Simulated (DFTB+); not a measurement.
# Geometry relaxation, with input and output: CH5AlBrN (part 1 of 4)

System: CH5AlBrN.
Method: GFN1-xTB, R-SCC, dispersion built in (DFTB+ 25.1).

The geometry comes from this level: GFN2-xTB.

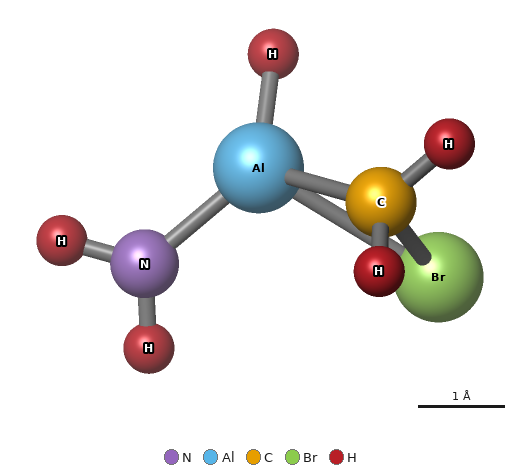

The input geometry (ball-and-stick view, seen at a tilt). Sticks mark near contacts. Bond lengths as drawn: Al–Br 2.50 Å, Al–C 2.01 Å, Al–H 1.52 Å, Al–N 1.77 Å, Br–C 2.03 Å, C–H 1.09 Å and H–N 1.01 Å.

The input (dftb_in.hsd)
```
Geometry = xyzFormat {
  <<< "input.xyz"
}
Driver = GeometryOptimisation {
  Optimiser = Rational {}
  MaxSteps = 100
  Convergence = {
    GradElem = 0.001
  }
  AppendGeometries = Yes
}
Hamiltonian = xTB {
  Method = "GFN1-xTB"
}
Analysis = {
  PrintForces = Yes
}
Options = {
  WriteResultsTag = Yes
}
InputVersion = 25.1
```

File input.xyz
```
9

N     -0.528590     1.525240    -0.794710
Al     0.620570     0.374990    -0.087880
C     -0.002560    -1.154230     1.064620
Br    -0.097740    -1.905270    -0.817670
H     -1.363540     1.323130    -1.334700
H     -0.406560     2.529680    -0.796920
H      2.132700     0.438740    -0.272880
H     -1.014630    -1.285780     1.453280
H      0.660350    -1.846500     1.586860
```

Launch command:
```bash
dftb+ > run.log
```

Log
```
|  DFTB+ development version (commit: a23bfb2)

Reading input file 'dftb_in.hsd'
Parser version: 14

--------------------------------------------------------------------------------

Processed input in HSD format written to 'dftb_pin.hsd'

Starting initialization...
--------------------------------------------------------------------------------
OpenMP threads:              1
Chosen random seed:          190986562
Current stacksize:           unlimited
Mode:                        Geometry optimisation relaxation
Self consistent charges:     Yes
SCC-tolerance:                 0.100000E-04
Max. scc iterations:                    100
Shell resolved Hubbard:      Yes
Spin polarisation:           No
Nr. of up electrons:            12.000000
Nr. of down electrons:          12.000000
Periodic boundaries:         No
Electronic solver:           Relatively robust
Mixer:                       Broyden mixer
Mixing parameter:                  0.200000
Nr. of chrg. vec. in memory:            100
Max. SCC-cycles:                        100
Max. nr. of geometry steps:             100
tblite library version:      0.3.0
-> parametrization:          GFN1-xTB
-> repulsion:                Yes
-> dispersion:               Yes
-> halogen bonding:          Yes
-> electrostatics:           Yes
   -> isotropic:             Yes
   -> anisotropic:           No
   -> third-order:           Yes
Electronic temperature:              0.950045E-03 H      0.258520E-01 eV
Initial charges:             Set automatically (system chrg:   0.000E+00)
Included shells:             N:  s, p
                            Al:  s, p, d
                             C:  s, p
                            Br:  s, p, d
                             H:  s, s2
Extra options:
                             Mulliken analysis
                             Force calculation
Force type                   original

--------------------------------------------------------------------------------

***  Geometry step: 0

 iSCC Total electronic   Diff electronic      SCC error
    1   -0.13215185E+02    0.00000000E+00    0.15687635E+01
    2   -0.13247957E+02   -0.13215185E+02    0.11067412E+01
    3   -0.13249968E+02   -0.32772076E-01    0.24609231E+00
    4   -0.13270484E+02   -0.20109480E-02    0.15372567E+00
    5   -0.13270738E+02   -0.20516415E-01    0.24371343E-01
    6   -0.13270845E+02   -0.25344169E-03    0.22635230E-01
    7   -0.13271044E+02   -0.10773880E-03    0.20007528E-02
    8   -0.13271044E+02   -0.19901217E-03    0.27672410E-02
    9   -0.13271046E+02    0.38515000E-06    0.14204602E-02
   10   -0.13271046E+02   -0.15787480E-05    0.93646588E-03
   11   -0.13271046E+02   -0.17093535E-06    0.15377459E-03
   12   -0.13271046E+02   -0.25444714E-06    0.15832800E-03
   13   -0.13271046E+02    0.39702535E-08    0.45491099E-04
   14   -0.13271046E+02   -0.57627378E-08    0.15453255E-06

Total Energy:                      -13.1750264257 H         -358.5107 eV
Extrapolated to 0K:                -13.1750264257 H         -358.5107 eV
Total Mermin free energy:          -13.1750264257 H         -358.5107 eV
Force related energy:              -13.1750264257 H         -358.5107 eV

total energy  -1.3175026E+01 H       energy change -1.3175026E+01 H
gradient norm  2.4857431E-02 H/a0    max. gradient  1.0393679E-02 H/a0
step length    0.0000000E+00 a0      max. step      0.0000000E+00 a0

--------------------------------------------------------------------------------

***  Geometry step: 1

 iSCC Total electronic   Diff electronic      SCC error
    1   -0.13272094E+02    0.00000000E+00    0.96743377E-02
    2   -0.13272105E+02   -0.10476180E-02    0.57442031E-02
    3   -0.13272108E+02   -0.11675864E-04    0.16791958E-02
    4   -0.13272108E+02   -0.25537014E-05    0.79770574E-03
    5   -0.13272108E+02    0.14583300E-07    0.16101388E-03
    6   -0.13272108E+02   -0.83324855E-07    0.38918737E-04
    7   -0.13272108E+02   -0.23390836E-08    0.15190696E-04
    8   -0.13272108E+02   -0.10964030E-09    0.40292201E-05

Total Energy:                      -13.1755104462 H         -358.5239 eV
Extrapolated to 0K:                -13.1755104462 H         -358.5239 eV
Total Mermin free energy:          -13.1755104462 H         -358.5239 eV
Force related energy:              -13.1755104462 H         -358.5239 eV

total energy  -1.3175510E+01 H       energy change -4.8402045E-04 H
gradient norm  1.6137931E-02 H/a0    max. gradient  7.7597888E-03 H/a0
step length    2.4857431E-02 a0      max. step      1.0393679E-02 a0

--------------------------------------------------------------------------------

***  Geometry step: 2

 iSCC Total electronic   Diff electronic      SCC error
    1   -0.13272097E+02    0.00000000E+00    0.18755276E-01
    2   -0.13272143E+02    0.10560101E-04    0.72975447E-02
    3   -0.13272150E+02   -0.46115600E-04    0.25816216E-02
    4   -0.13272150E+02   -0.63606908E-05    0.14970970E-02
    5   -0.13272150E+02   -0.20347215E-06    0.23748894E-03
    6   -0.13272150E+02   -0.15450379E-06    0.93021455E-04
    7   -0.13272150E+02   -0.63011143E-08    0.33042187E-04
    8   -0.13272150E+02   -0.46845372E-09    0.44174306E-05

Total Energy:                      -13.1760213719 H         -358.5378 eV
Extrapolated to 0K:                -13.1760213719 H         -358.5378 eV
Total Mermin free energy:          -13.1760213719 H         -358.5378 eV
Force related energy:              -13.1760213719 H         -358.5378 eV

total energy  -1.3176021E+01 H       energy change -5.1092571E-04 H
gradient norm  1.1898888E-02 H/a0    max. gradient  5.0012832E-03 H/a0
step length    4.9185427E-02 a0      max. step      2.3023771E-02 a0

--------------------------------------------------------------------------------

***  Geometry step: 3

 iSCC Total electronic   Diff electronic      SCC error
    1   -0.13271272E+02    0.00000000E+00    0.10369059E-01
    2   -0.13271288E+02    0.87854618E-03    0.34185433E-02
    3   -0.13271289E+02   -0.16458890E-04    0.11257874E-02
    4   -0.13271289E+02   -0.13162261E-05    0.61597074E-03
    5   -0.13271289E+02   -0.89333495E-07    0.95314515E-04
    6   -0.13271289E+02   -0.32972304E-07    0.31662575E-04
    7   -0.13271289E+02   -0.22512374E-08    0.12546289E-04
    8   -0.13271289E+02   -0.13047874E-09    0.11559143E-05

Total Energy:                      -13.1762148883 H         -358.5430 eV
Extrapolated to 0K:                -13.1762148883 H         -358.5430 eV
Total Mermin free energy:          -13.1762148883 H         -358.5430 eV
Force related energy:              -13.1762148883 H         -358.5430 eV

total energy  -1.3176215E+01 H       energy change -1.9351639E-04 H
gradient norm  9.9545665E-03 H/a0    max. gradient  4.5146625E-03 H/a0
step length    3.2629322E-02 a0      max. step      1.6941901E-02 a0

--------------------------------------------------------------------------------

***  Geometry step: 4

 iSCC Total electronic   Diff electronic      SCC error
    1   -0.13270449E+02    0.00000000E+00    0.58654252E-02
    2   -0.13270458E+02    0.84067393E-03    0.17298282E-02
    3   -0.13270458E+02   -0.91004478E-05    0.13008219E-02
    4   -0.13270458E+02   -0.45509582E-06    0.30592258E-03
    5   -0.13270458E+02   -0.33870721E-07    0.82506643E-04
    6   -0.13270458E+02   -0.20927800E-07    0.21963682E-04
    7   -0.13270458E+02   -0.77904438E-09    0.90824861E-05

Total Energy:                      -13.1763517081 H         -358.5468 eV
Extrapolated to 0K:                -13.1763517081 H         -358.5468 eV
Total Mermin free energy:          -13.1763517081 H         -358.5468 eV
Force related energy:              -13.1763517081 H         -358.5468 eV

total energy  -1.3176352E+01 H       energy change -1.3681979E-04 H
gradient norm  8.3122835E-03 H/a0    max. gradient  3.7466947E-03 H/a0
step length    3.0447967E-02 a0      max. step      1.6479499E-02 a0

--------------------------------------------------------------------------------

***  Geometry step: 5

 iSCC Total electronic   Diff electronic      SCC error
    1   -0.13270119E+02    0.00000000E+00    0.30905523E-02
    2   -0.13270123E+02    0.33978287E-03    0.18317678E-02
    3   -0.13270123E+02   -0.42072015E-05    0.13458848E-02
    4   -0.13270123E+02   -0.18374808E-06    0.32302539E-03
    5   -0.13270123E+02   -0.21403066E-07    0.69631554E-04
    6   -0.13270123E+02   -0.95312789E-08    0.16401690E-04
    7   -0.13270123E+02   -0.70506267E-09    0.85147899E-05

Total Energy:                      -13.1764768716 H         -358.5502 eV
Extrapolated to 0K:                -13.1764768716 H         -358.5502 eV
Total Mermin free energy:          -13.1764768716 H         -358.5502 eV
Force related energy:              -13.1764768716 H         -358.5502 eV

total energy  -1.3176477E+01 H       energy change -1.2516352E-04 H
gradient norm  8.5036342E-03 H/a0    max. gradient  3.6650141E-03 H/a0
step length    3.1577070E-02 a0      max. step      1.6340175E-02 a0

--------------------------------------------------------------------------------

***  Geometry step: 6

 iSCC Total electronic   Diff electronic      SCC error
    1   -0.13270423E+02    0.00000000E+00    0.47115695E-02
    2   -0.13270426E+02   -0.29960161E-03    0.37205825E-02
    3   -0.13270426E+02   -0.31524737E-05    0.29255642E-02
    4   -0.13270426E+02   -0.24274757E-06    0.45062659E-03
    5   -0.13270426E+02    0.17163746E-08    0.67242860E-04
    6   -0.13270426E+02   -0.31166152E-07    0.57142974E-05

Total Energy:                      -13.1766330586 H         -358.5544 eV
Extrapolated to 0K:                -13.1766330586 H         -358.5544 eV
Total Mermin free energy:          -13.1766330586 H         -358.5544 eV
Force related energy:              -13.1766330586 H         -358.5544 eV

total energy  -1.3176633E+01 H       energy change -1.5618696E-04 H
gradient norm  9.3508186E-03 H/a0    max. gradient  3.6939851E-03 H/a0
step length    4.6275327E-02 a0      max. step      2.1810302E-02 a0

--------------------------------------------------------------------------------

***  Geometry step: 7

 iSCC Total electronic   Diff electronic      SCC error
    1   -0.13271408E+02    0.00000000E+00    0.58987516E-02
    2   -0.13271409E+02   -0.98145800E-03    0.48423392E-02
    3   -0.13271409E+02   -0.10038233E-05    0.14697237E-02
    4   -0.13271409E+02   -0.40835308E-07    0.43381221E-03
    5   -0.13271409E+02   -0.14856003E-06    0.76713556E-04
    6   -0.13271409E+02   -0.24921873E-07    0.20441562E-04
    7   -0.13271409E+02   -0.84212104E-09    0.59762779E-05

Total Energy:                      -13.1767597505 H         -358.5579 eV
Extrapolated to 0K:                -13.1767597505 H         -358.5579 eV
Total Mermin free energy:          -13.1767597505 H         -358.5579 eV
Force related energy:              -13.1767597505 H         -358.5579 eV

total energy  -1.3176760E+01 H       energy change -1.2669197E-04 H
gradient norm  8.0622353E-03 H/a0    max. gradient  2.8801204E-03 H/a0
step length    4.5783893E-02 a0      max. step      2.1766061E-02 a0

--------------------------------------------------------------------------------

***  Geometry step: 8

 iSCC Total electronic   Diff electronic      SCC error
    1   -0.13272471E+02    0.00000000E+00    0.53790927E-02
    2   -0.13272472E+02   -0.10626318E-02    0.37213253E-02
    3   -0.13272472E+02   -0.63349132E-06    0.12793853E-02
    4   -0.13272472E+02   -0.82311921E-07    0.12601018E-03
    5   -0.13272472E+02   -0.10278071E-06    0.60935440E-04
    6   -0.13272472E+02   -0.23807960E-08    0.10419279E-04
    7   -0.13272472E+02   -0.39688253E-09    0.63460568E-05

Total Energy:                      -13.1768349620 H         -358.5599 eV
Extrapolated to 0K:                -13.1768349620 H         -358.5599 eV
Total Mermin free energy:          -13.1768349620 H         -358.5599 eV
Force related energy:              -13.1768349620 H         -358.5599 eV

total energy  -1.3176835E+01 H       energy change -7.5211465E-05 H
gradient norm  5.7243349E-03 H/a0    max. gradient  2.5277123E-03 H/a0
step length    3.1510735E-02 a0      max. step      1.4490316E-02 a0

--------------------------------------------------------------------------------

***  Geometry step: 9

 iSCC Total electronic   Diff electronic      SCC error
    1   -0.13273106E+02    0.00000000E+00    0.32438800E-02
    2   -0.13273106E+02   -0.63362626E-03    0.20673382E-02
    3   -0.13273107E+02   -0.56040362E-06    0.83554855E-03
    4   -0.13273107E+02   -0.14021317E-06    0.18251090E-03
    5   -0.13273107E+02   -0.29617077E-07    0.69383528E-04
    6   -0.13273107E+02   -0.57236917E-08    0.12070107E-04
    7   -0.13273107E+02   -0.56660987E-09    0.44485428E-05

Total Energy:                      -13.1768830212 H         -358.5612 eV
Extrapolated to 0K:                -13.1768830212 H         -358.5612 eV
Total Mermin free energy:          -13.1768830212 H         -358.5612 eV
Force related energy:              -13.1768830212 H         -358.5612 eV

total energy  -1.3176883E+01 H       energy change -4.8059204E-05 H
gradient norm  5.2119875E-03 H/a0    max. gradient  1.9921418E-03 H/a0
step length    1.9979146E-02 a0      max. step      8.7226923E-03 a0

--------------------------------------------------------------------------------

***  Geometry step: 10

 iSCC Total electronic   Diff electronic      SCC error
    1   -0.13273405E+02    0.00000000E+00    0.23664413E-02
    2   -0.13273406E+02   -0.29858907E-03    0.15715568E-02
    3   -0.13273406E+02   -0.70764014E-06    0.71953418E-03
    4   -0.13273406E+02   -0.21744659E-06    0.17640596E-03
    5   -0.13273406E+02   -0.23681972E-07    0.85756583E-04
    6   -0.13273406E+02   -0.24237856E-08    0.12459908E-04
    7   -0.13273406E+02   -0.67969630E-09    0.55690304E-05

Total Energy:                      -13.1769365049 H         -358.5627 eV
Extrapolated to 0K:                -13.1769365049 H         -358.5627 eV
Total Mermin free energy:          -13.1769365049 H         -358.5627 eV
Force related energy:              -13.1769365049 H         -358.5627 eV

total energy  -1.3176937E+01 H       energy change -5.3483640E-05 H
gradient norm  5.9048843E-03 H/a0    max. gradient  2.5833651E-03 H/a0
step length    2.4500492E-02 a0      max. step      1.0463692E-02 a0

--------------------------------------------------------------------------------

***  Geometry step: 11

 iSCC Total electronic   Diff electronic      SCC error
    1   -0.13273231E+02    0.00000000E+00    0.18716247E-02
    2   -0.13273232E+02    0.17482308E-03    0.11731293E-02
    3   -0.13273232E+02   -0.93071805E-06    0.70871123E-03
    4   -0.13273232E+02   -0.18996735E-06    0.25812282E-03
    5   -0.13273232E+02   -0.78524156E-08    0.81904301E-04
    6   -0.13273232E+02   -0.32160248E-08    0.81904194E-05

Total Energy:                      -13.1769915187 H         -358.5642 eV
Extrapolated to 0K:                -13.1769915187 H         -358.5642 eV
Total Mermin free energy:          -13.1769915187 H         -358.5642 eV
Force related energy:              -13.1769915187 H         -358.5642 eV

total energy  -1.3176992E+01 H       energy change -5.5013871E-05 H
gradient norm  5.9157667E-03 H/a0    max. gradient  2.4352062E-03 H/a0
step length    3.0865793E-02 a0      max. step      1.3152685E-02 a0

--------------------------------------------------------------------------------

***  Geometry step: 12
```

Time and hardware: the DFTB+ run behind this (9 atoms in its input) took 0.75 s of wall time on one thread of AMD EPYC 7B13 (Zen 3). The host was shared, so the time is rough.
